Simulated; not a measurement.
# States layer by layer in five layers of Li₂Se(111)

The density of states of five layers of Li₂Se(111), projected onto the atoms of each layer (PBE, 6 × 6 k-points in the plane). Symbols along the top name the layers, the dashed line is the valence edge. The brightest or darkest 1 % of values share one colour.

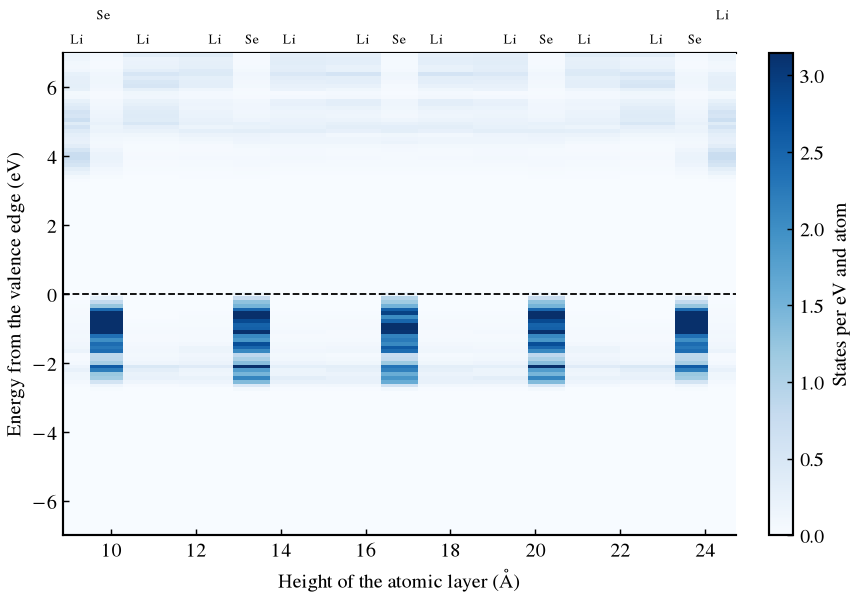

On this mesh of k-points the gap is 3.17 eV, and no layer has states in it. In the top 1 eV of the valence band the Se layers at 9.8 and 23.8 Å have the most states per atom (2.29 per eV), in the lowest 1 eV of the conduction band the Li layers at 9.2 and 24.4 Å (0.37).

Values given without a source come from calculations.

Cost of the run (relaxation of atoms and DOS, PBE, Li2Se, 15 atoms, k-mesh 6×6×1, cutoff 420 eV): 88 s of wall time on 4 threads of Arm Neoverse N1, shared host.
